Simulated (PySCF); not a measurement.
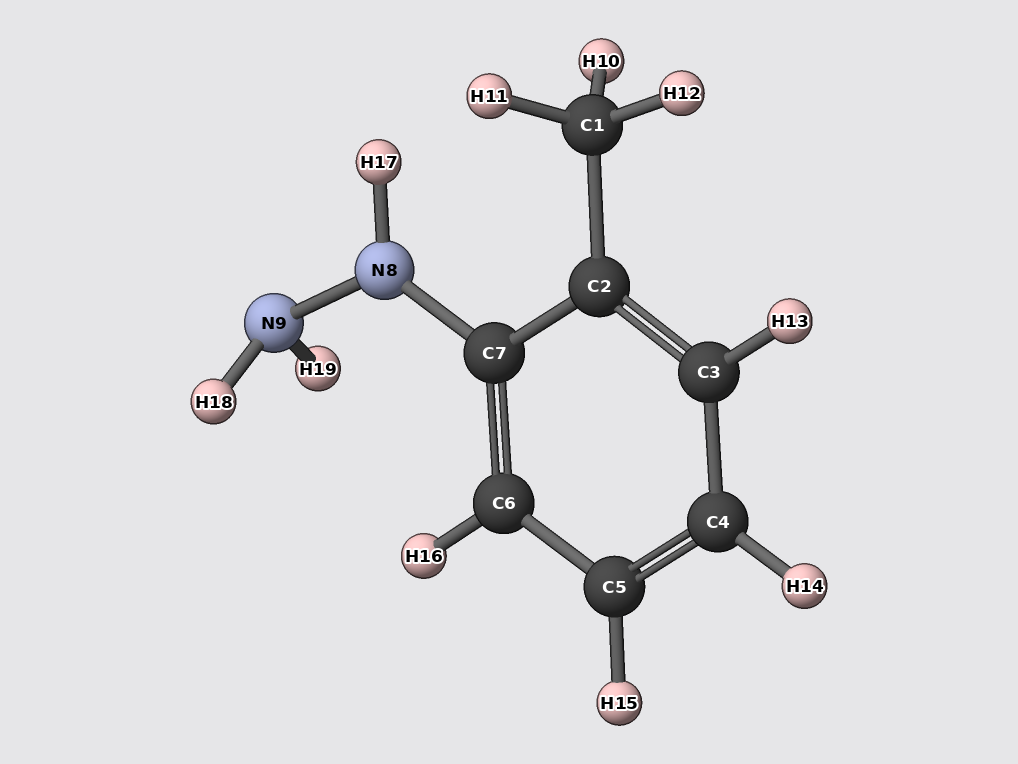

The questions are on isotropic NMR shieldings of the C atoms. The geometry was computed by an optimisation with GFN2-xTB. No frequency run is at hand to confirm it as a minimum. Properties computed with GIAO PBE0/pcSseg-1 NMR shielding, non-relativistic, gas phase (PySCF 2.14.0).

Question: Which C atom is the most shielded (lowest chemical shift)?

Answer: C1 (167.7 ppm).

Question: Which C atom is the least shielded (highest chemical shift)?

Answer: C7 (36.1 ppm).

Question: How wide is the range of C shifts?

Answer: 131.6 ppm.

List the isotropic NMR shieldings of the C atoms.

| atom | σ (ppm) |
| --- | --- |
| C1 | 167.7 |
| C2 | 67.0 |
| C3 | 50.9 |
| C4 | 66.1 |
| C5 | 53.5 |
| C6 | 79.1 |
| C7 | 36.1 |

The PBE0/pcSseg-1 NMR shielding run behind this (19 atoms in its input) took 92 s on one thread (processor not recorded).
